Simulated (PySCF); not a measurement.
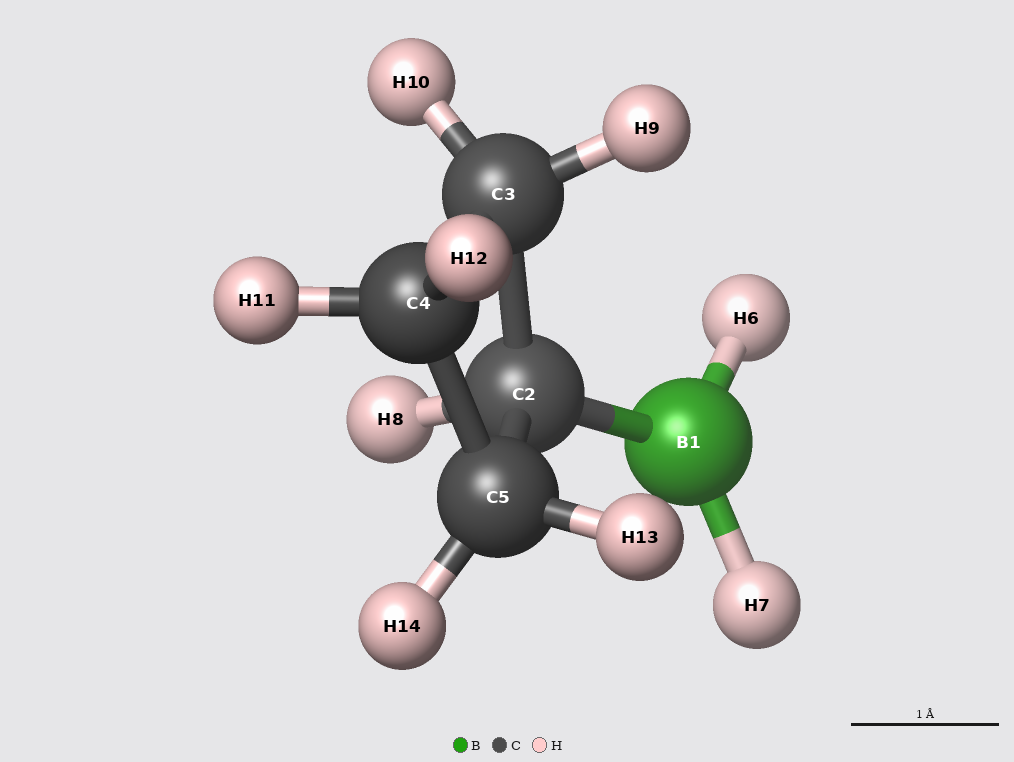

The atoms are numbered. The geometry was computed by an optimisation with PBE0-D3(BJ)/def2-SVP. No frequency run is at hand to confirm it as a minimum.

Give these bond angles: B1–C2–H8, C2–B1–H7, C2–C3–C4, C2–C3–H9, C2–C5–H13, C2–C5–H14, C3–C2–C5, C3–C2–H8, C3–C4–C5, C3–C4–H12, C4–C3–H10, C4–C5–H14.

```json
{"angle": "B1–C2–H8", "degrees": "101.4"}
{"angle": "C2–B1–H7", "degrees": "121.1"}
{"angle": "C2–C3–C4", "degrees": "88.6"}
{"angle": "C2–C3–H9", "degrees": "111.8"}
{"angle": "C2–C5–H13", "degrees": "111.7"}
{"angle": "C2–C5–H14", "degrees": "117.7"}
{"angle": "C3–C2–C5", "degrees": "88.7"}
{"angle": "C3–C2–H8", "degrees": "108.7"}
{"angle": "C3–C4–C5", "degrees": "89.4"}
{"angle": "C3–C4–H12", "degrees": "117.6"}
{"angle": "C4–C3–H10", "degrees": "117.8"}
{"angle": "C4–C5–H14", "degrees": "117.7"}
```

Time and hardware: the PBE0-D3(BJ)/def2-SVP geometry optimisation behind this (14 atoms in its input) needed 46 s of wall time on one thread of Arm Neoverse V2, with a peak memory of 0.49 GiB. The host was shared with other jobs.
